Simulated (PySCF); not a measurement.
# C3H4N2 (SMILES [H]/N=C1/C=NC1): HF/def2-TZVP

Aim: the vertical ionisation energy of C3H4N2 at HF/def2-TZVP, from 2 runs. Input form: a Python script.

The calculation is run with PySCF 2.14.0.

### Step 1. The system as given

C3H4N2: 9 atoms, total charge 0, spin state singlet. As SMILES, `[H]/N=C1/C=NC1`. The coordinates come from a GFN2-xTB relaxation.

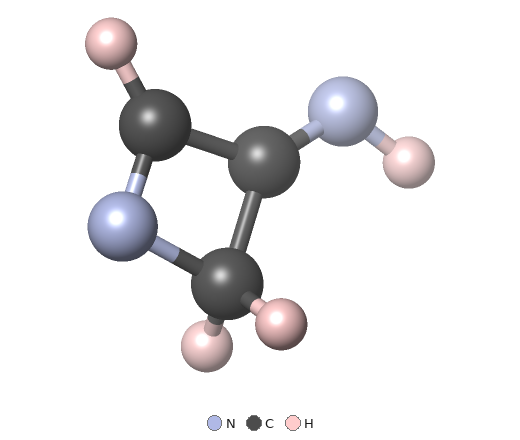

The structure, seen from a chosen angle (nitrogen light blue, carbon dark grey, hydrogen pink).

### Step 2. The energy at HF/def2-TZVP

input.py

```python
# N=C1C=NC1
from pyscf import gto, scf

mol = gto.Mole()
mol.atom = '''
N   -0.453730   1.616430  -0.683740
C   -0.035990   0.514160  -0.278280
C    1.215770  -0.239490  -0.433020
N    0.878370  -1.240030   0.297060
C   -0.463290  -0.679310   0.590350
H   -1.391810   1.878830  -0.387310
H    2.142500  -0.079590  -0.954370
H   -1.273170  -1.294370   0.200300
H   -0.618670  -0.476630   1.649020
'''
mol.charge = 0
mol.spin = 0
mol.verbose = 4
mol.max_memory = 1860
mol.basis = 'def2-tzvp'
mol.build()

calc0 = scf.RHF(mol)
calc0.conv_tol = 1e-10
calc0.kernel()
if not calc0.converged:
    calc0 = calc0.newton().run(calc0.mo_coeff, calc0.mo_occ)

e_tot = calc0.e_tot
print('Final energy', e_tot)
```

Started as:

```sh
$ OMP_NUM_THREADS=1 python input.py
```

The log of the run:

```text
PySCF version 2.14.0

[INPUT] num. atoms = 9
[INPUT] num. electrons = 36
[INPUT] charge = 0
[INPUT] spin (= nelec alpha-beta = 2S) = 0
[INPUT] symmetry False subgroup None
[INPUT] Mole.unit = angstrom
[INPUT] Symbol           X                Y                Z      unit          X                Y                Z       unit  Magmom
[INPUT]  1 N     -0.453730000000   1.616430000000  -0.683740000000 AA   -0.857425434499   3.054609999531  -1.292081340410 Bohr   0.0
[INPUT]  2 C     -0.035990000000   0.514160000000  -0.278280000000 AA   -0.068011243223   0.971621584206  -0.525872985944 Bohr   0.0
[INPUT]  3 C      1.215770000000  -0.239490000000  -0.433020000000 AA    2.297472330462  -0.452570509572  -0.818289206459 Bohr   0.0
[INPUT]  4 N      0.878370000000  -1.240030000000   0.297060000000 AA    1.659878736034  -2.343317086244   0.561362042563 Bohr   0.0
[INPUT]  5 C     -0.463290000000  -0.679310000000   0.590350000000 AA   -0.875491216250  -1.283709853678   1.115599817637 Bohr   0.0
[INPUT]  6 H     -1.391810000000   1.878830000000  -0.387310000000 AA   -2.630139717431   3.550474134617  -0.731909825305 Bohr   0.0
[INPUT]  7 H      2.142500000000  -0.079590000000  -0.954370000000 AA    4.048738221881  -0.150403302254  -1.803497921501 Bohr   0.0
[INPUT]  8 H     -1.273170000000  -1.294370000000   0.200300000000 AA   -2.405942610012  -2.446004803853   0.378512142750 Bohr   0.0
[INPUT]  9 H     -0.618670000000  -0.476630000000   1.649020000000 AA   -1.169116861485  -0.900700162751   3.116196173930 Bohr   0.0

nuclear repulsion = 155.216174931562
number of shells = 71
number of NR pGTOs = 262
number of NR cGTOs = 179
basis = def2-tzvp
ecp = {}

******** <class 'pyscf.scf.hf.RHF'> ********
method = RHF
initial guess = minao
damping factor = 0
level_shift factor = 0
DIIS = <class 'pyscf.scf.diis.CDIIS'>
diis_start_cycle = 1
diis_space = 8
diis_damp = 0
SCF conv_tol = 1e-10
SCF conv_tol_grad = None
SCF max_cycles = 50
direct_scf = True
direct_scf_tol = 1e-13
Set gradient conv threshold to 1e-05
Initial guess from minao.
init E= -226.042822295729
  HOMO = -0.255328920467734  LUMO = -0.0350280826947866  gap/eV = 5.99469
cycle= 1 E= -224.745149355631  delta_E=  1.3  |g|= 0.536  |ddm|= 2.52
  HOMO = -0.418935785688828  LUMO = 0.0456392255390554  gap/eV = 12.64173
cycle= 2 E= -224.810748621919  delta_E= -0.0656  |g|= 0.323  |ddm|= 0.663
  HOMO = -0.418567065804155  LUMO = 0.0810038725502977  gap/eV = 13.59402
cycle= 3 E= -224.832291372936  delta_E= -0.0215  |g|= 0.0762  |ddm|= 0.228
  HOMO = -0.415068399730808  LUMO = 0.0909336120354638  gap/eV = 13.76902
cycle= 4 E= -224.834405164201  delta_E= -0.00211  |g|= 0.0202  |ddm|= 0.108
  HOMO = -0.419312119282606  LUMO = 0.0886249874394665  gap/eV = 13.82167
cycle= 5 E= -224.834558003152  delta_E= -0.000153  |g|= 0.0062  |ddm|= 0.0377
  HOMO = -0.417991580698559  LUMO = 0.0898622815721595  gap/eV = 13.81941
cycle= 6 E= -224.834584553481  delta_E= -2.66e-05  |g|= 0.00282  |ddm|= 0.0148
  HOMO = -0.417924546951878  LUMO = 0.0898923645513463  gap/eV = 13.81840
cycle= 7 E= -224.834589399869  delta_E= -4.85e-06  |g|= 0.000894  |ddm|= 0.00658
  HOMO = -0.417821351269219  LUMO = 0.0899734207852276  gap/eV = 13.81780
cycle= 8 E= -224.834589897857  delta_E= -4.98e-07  |g|= 0.000433  |ddm|= 0.00162
  HOMO = -0.417795724618312  LUMO = 0.0899849159496355  gap/eV = 13.81742
cycle= 9 E= -224.834589982387  delta_E= -8.45e-08  |g|= 0.0001  |ddm|= 0.000911
  HOMO = -0.417788274901287  LUMO = 0.0899850617639757  gap/eV = 13.81722
cycle= 10 E= -224.834589991468  delta_E= -9.08e-09  |g|= 4.45e-05  |ddm|= 0.00033
  HOMO = -0.417788262858831  LUMO = 0.0899846707613108  gap/eV = 13.81721
cycle= 11 E= -224.834589992808  delta_E= -1.34e-09  |g|= 1.92e-05  |ddm|= 0.000104
  HOMO = -0.417787909419942  LUMO = 0.089985323775764  gap/eV = 13.81721
cycle= 12 E= -224.834589993126  delta_E= -3.18e-10  |g|= 7.87e-06  |ddm|= 4.68e-05
  HOMO = -0.417788367038167  LUMO = 0.0899849685152532  gap/eV = 13.81722
cycle= 13 E= -224.834589993178  delta_E= -5.18e-11  |g|= 2.81e-06  |ddm|= 2.18e-05
  HOMO = -0.417788358963642  LUMO = 0.0899850301090623  gap/eV = 13.81722
Extra cycle  E= -224.834589993182  delta_E= -4.21e-12  |g|= 1.59e-06  |ddm|= 5.29e-06
converged SCF energy = -224.834589993182
Final energy -224.8345899931821
```

Run time: 16 s. Hardware: 1 thread of Arm Neoverse V1, shared host; peak memory 1.1 GiB.

### Step 3. The doublet cation at the same level

calc.py

```python
from pyscf import gto, scf

mol = gto.M(
    atom='''
N       -0.453730       1.616430      -0.683740
C       -0.035990       0.514160      -0.278280
C        1.215770      -0.239490      -0.433020
N        0.878370      -1.240030       0.297060
C       -0.463290      -0.679310       0.590350
H       -1.391810       1.878830      -0.387310
H        2.142500      -0.079590      -0.954370
H       -1.273170      -1.294370       0.200300
H       -0.618670      -0.476630       1.649020
''',
    verbose=4,
    max_memory=1860,
    basis='def2-tzvp',
    spin=1,
    charge=1,
)

calc0 = scf.UHF(mol)
calc0.conv_tol = 1e-10
calc0.kernel()
if not calc0.converged:
    calc0 = calc0.newton().run(calc0.mo_coeff, calc0.mo_occ)

energy = calc0.e_tot
print('Final energy', energy)
```

Started as:

```sh
$ OMP_NUM_THREADS=1 python calc.py
```

The log of the run:

```text
PySCF version 2.14.0

[INPUT] num. atoms = 9
[INPUT] num. electrons = 35
[INPUT] charge = 1
[INPUT] spin (= nelec alpha-beta = 2S) = 1
[INPUT] symmetry False subgroup None
[INPUT] Mole.unit = angstrom
[INPUT] Symbol           X                Y                Z      unit          X                Y                Z       unit  Magmom
[INPUT]  1 N     -0.453730000000   1.616430000000  -0.683740000000 AA   -0.857425434499   3.054609999531  -1.292081340410 Bohr   0.0
[INPUT]  2 C     -0.035990000000   0.514160000000  -0.278280000000 AA   -0.068011243223   0.971621584206  -0.525872985944 Bohr   0.0
[INPUT]  3 C      1.215770000000  -0.239490000000  -0.433020000000 AA    2.297472330462  -0.452570509572  -0.818289206459 Bohr   0.0
[INPUT]  4 N      0.878370000000  -1.240030000000   0.297060000000 AA    1.659878736034  -2.343317086244   0.561362042563 Bohr   0.0
[INPUT]  5 C     -0.463290000000  -0.679310000000   0.590350000000 AA   -0.875491216250  -1.283709853678   1.115599817637 Bohr   0.0
[INPUT]  6 H     -1.391810000000   1.878830000000  -0.387310000000 AA   -2.630139717431   3.550474134617  -0.731909825305 Bohr   0.0
[INPUT]  7 H      2.142500000000  -0.079590000000  -0.954370000000 AA    4.048738221881  -0.150403302254  -1.803497921501 Bohr   0.0
[INPUT]  8 H     -1.273170000000  -1.294370000000   0.200300000000 AA   -2.405942610012  -2.446004803853   0.378512142750 Bohr   0.0
[INPUT]  9 H     -0.618670000000  -0.476630000000   1.649020000000 AA   -1.169116861485  -0.900700162751   3.116196173930 Bohr   0.0

nuclear repulsion = 155.216174931562
number of shells = 71
number of NR pGTOs = 262
number of NR cGTOs = 179
basis = def2-tzvp
ecp = {}

[... 98 lines left out ...]
SCF not converged.
SCF energy = -224.502021442356 after 50 cycles  <S^2> = 0.85192546  2S+1 = 2.0994528
[... 1 line left out ...]
******** <class 'pyscf.soscf.newton_ah.SecondOrderUHF'> ********
method = SecondOrderUHF
initial guess = minao
damping factor = 0
level_shift factor = 0
DIIS = <class 'pyscf.scf.diis.CDIIS'>
diis_start_cycle = 1
diis_space = 8
diis_damp = 0
SCF conv_tol = 1e-10
SCF conv_tol_grad = None
SCF max_cycles = 50
direct_scf = True
direct_scf_tol = 1e-13
number electrons alpha = 18  beta = 17
******** <class 'pyscf.scf.uhf.UHF'> Newton solver flags ********
SCF tol = 1e-10
conv_tol_grad = None
max. SCF cycles = 50
direct_scf = True
direct_scf_tol = 1e-13
max_cycle_inner = 12
max_stepsize = 0.05
ah_start_tol = 1e+09
ah_level_shift = 0
ah_conv_tol = 1e-12
ah_lindep = 1e-14
ah_start_cycle = 1
ah_max_cycle = 40
ah_grad_trust_region = 2.5
kf_interval = 4
kf_trust_region = 5
canonicalization = True
Set conv_tol_grad to 1e-05
[... the frontier-level lines of each cycle are left out ...]
Initial guess E= -224.502021442356  |g|= 0.00291274
macro= 0  E= -224.502892680715  delta_E= -0.000871238  |g|= 0.00291274  1 KF 5 JK
macro= 1  E= -224.503962804075  delta_E= -0.00107012  |g|= 0.0279897  4 KF 23 JK
macro= 2  E= -224.506933969623  delta_E= -0.00297117  |g|= 0.0132229  2 KF 7 JK
macro= 3  E= -224.507477916979  delta_E= -0.000543947  |g|= 1.69309e-05  5 KF 20 JK
macro= 4  E= -224.507477917168  delta_E= -1.89289e-10  |g|= 5.83624e-06  1 KF 5 JK
macro= 5  E= -224.507477917168  delta_E= 5.68434e-13  |g|= 2.2388e-06  1 KF 2 JK
Canonicalize SCF orbitals
macro X = 6  E=-224.507477917168  |g|= 2.2388e-06  total 15 KF 69 JK
converged SCF energy = -224.507477917168  <S^2> = 1.1114112  2S+1 = 2.3335905
Final energy -224.50747791716773
```

Wall time 2.7 min (1 thread of Arm Neoverse V1, shared host); peak memory 1.1 GiB.

### Step 4. Outcome

At HF/def2-TZVP:

```
                                          quantity          value
                      singlet C3H4N2: total energy  -224.83459 Eh
                     singlet C3H4N2: dipole moment         1.56 D
                       singlet C3H4N2: HOMO energy      -11.37 eV
                       singlet C3H4N2: LUMO energy        2.45 eV
                     singlet C3H4N2: HOMO–LUMO gap       13.82 eV
                      doublet cation: total energy  -224.50748 Eh
doublet cation: HOMO energy (highest over α and β)      -17.81 eV
 doublet cation: LUMO energy (lowest over α and β)       -6.68 eV
                              doublet cation: ⟨S²⟩          1.111
vertical ionisation energy (to the doublet cation)       8.901 eV
```

What this shows: Removing an electron at fixed nuclei costs 8.90 eV (205 kcal/mol). The negative HOMO energy of the first species, 11.37 eV, lies 2.47 eV above that difference. ⟨S²⟩ (doublet cation) is 1.11 where a pure doublet has 0.75: the reference is spin-contaminated. Mulliken charges (doublet cation) run from -0.18 on N4 to +0.37 on H6.
